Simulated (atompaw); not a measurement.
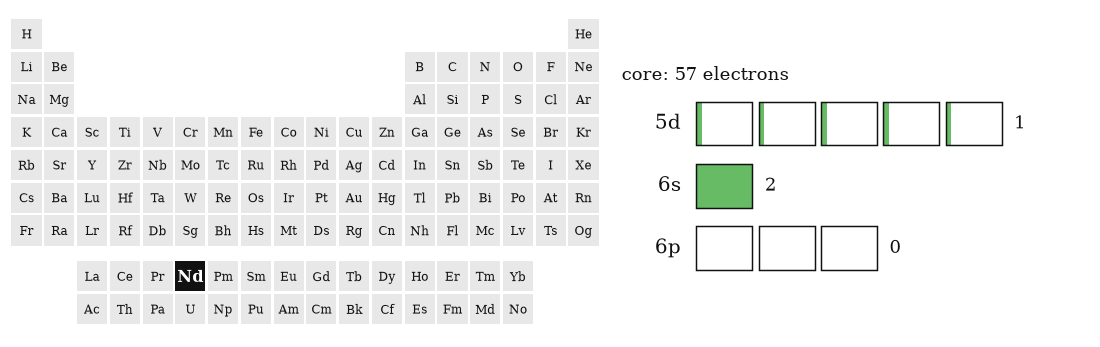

Fig. 1: Left, the place of neodymium in the periodic table; right, the valence shells of the reference configuration: a box for each of the 2l + 1 orbitals, shaded by the share of the shell that is filled, with the electron count at the right.

**Run report: Nd, pseudopotential generation**

Neodymium (Nd, Z = 60), core [Xe] 4f3, reference valence 5d1 6s2 6p0, valence charge 3. Level asked for: PAW (atompaw) potential, PBE, scalar-relativistic, made with atompaw 4.2.0.5.

The input:
```
Nd 60
GGA-PBE scalarrelativistic loggrid 2001 logderivrange -2 5 176
6 6 5 4 0 0
6 1 0
5 2 1
4 3 3
0 0 0
c
c
c
c
c
v
c
c
c
c
v
c
c
v
c
2
3.00 2.85 2.65 2.40
y
0.4
n
y
0.6
n
y
4
n
bloechl gaussian
3 0.5 troulliermartins
```

The lines that ask for output files, and the closing END, are left off the end of the input.

Hardware: 1 CPU thread, shared host.

Launched with:
```bash
atompaw < Nd.input > Nd.log
```

Output:
```
 Completed calculations for Nd (AE)

 Exchange-correlation type: GGA, Perdew-Burke-Ernzerhof

 Radial integration grid is logarithmic
 r0 =   1.1230283E-04 h =   6.7381698E-03   n =      2001 rmax =   8.0000000E+01

 Scalar relativistic calculation

 AEatom converged in  44 iterations
   nz     =  60.00
   delta  =       3.808117058280E-15

 All Electron Orbital energies:
  n  l      occupancy      energy
  1  0      2.0000000E+00 -3.1905580E+03
  2  0      2.0000000E+00 -5.1645706E+02
  3  0      2.0000000E+00 -1.1248834E+02
  4  0      2.0000000E+00 -2.2770972E+01
  5  0      2.0000000E+00 -3.2119977E+00
  6  0      2.0000000E+00 -2.8438474E-01
  2  1      6.0000000E+00 -4.6170198E+02
  3  1      6.0000000E+00 -9.5223435E+01
  4  1      6.0000000E+00 -1.7105563E+01
  5  1      6.0000000E+00 -1.8135060E+00
  6  1      0.0000000E+00 -9.8605141E-02
  3  2      1.0000000E+01 -7.1278294E+01
  4  2      1.0000000E+01 -9.0498487E+00
  5  2      1.0000000E+00 -2.1492886E-01
  4  3      3.0000000E+00 -5.0744647E-01

 Total energy
   Total                    :   -19247.83367253269535

 ---
 Completed calculations for Nd (SC)

 Exchange-correlation type: GGA, Perdew-Burke-Ernzerhof

 Radial integration grid is logarithmic
 r0 =   1.1230283E-04 h =   6.7381698E-03   n =      2001 rmax =   8.0000000E+01

 Scalar relativistic calculation

 SCatom converged in   4 iterations
   nz     =  60.00
   delta  =       2.591559637439E-16

 Valence Electron Orbital energies:
  n  l      occupancy      energy
   6  0      2.0000000E+00 -2.8438474E-01
   6  1      0.0000000E+00 -9.8605141E-02
   5  2      1.0000000E+00 -2.1492886E-01

 Total energy
   Total                    :   -19247.83367253730830
   Valence                  :     -444.72576307604152

 PAW parameters:
       lmax =            2
         rc =    3.0056744871783279
        irc =         1514
   rc_shape =    2.8671915733747548
    rc_vloc =    2.6623524826091929
    rc_core =    2.4064029749253479
   Vloc: Norm-conserving Troullier-Martins with l= 3;e=   5.0000E-01
   Projector type: Bloechl + Gram-Schmidt ortho.
   Gaussian compensation charge shape with gausstol =   1.0000E-04

 Number of basis functions     6
 No.   n  nodes  l      Energy         Cp coeff         Occ
  1    6    5    0   -0.2843847E+00 -0.2164165E+02  0.2000000E+01
  2  999    6    0    0.4000000E+00 -0.9916858E+01  0.0000000E+00
  3    6    4    1   -0.9860514E-01 -0.3650718E+02  0.0000000E+00
  4  999    5    1    0.6000000E+00 -0.1517085E+02  0.0000000E+00
  5    5    2    2   -0.2149289E+00 -0.7070906E+01  0.1000000E+01
  6  999    3    2    0.4000000E+01 -0.1220824E+02  0.0000000E+00

 Eigenvalues of overlap operator (in the basis of projectors):
    1       -4.82696320E-04
    2        1.54310543E-02
    3        3.61644081E-01
    4        7.33677524E-01
    5        1.99654888E+00
    6        6.60243861E+02

The overlap operator has at least one negative eigenvalue!
It might be not positive definite...
Program is stopping.
This probably means that your projectors are too similar
or that your PAW basis is incomplete.
Advice: try to change your input parameters (f.i. : reference energies).
```

What the run reported:

| quantity | value |
| --- | --- |
| outcome | ended with an error |
| wall time | 32 s |

Diagnosis:

The generator stopped with the message “atompaw: The overlap operator has at least one negative eigenvalue!”. In words: the overlap operator built from these waves and projectors is not positive definite. The open f shell is frozen into the core, so the potential fits one valence alone and carries no f magnetism.
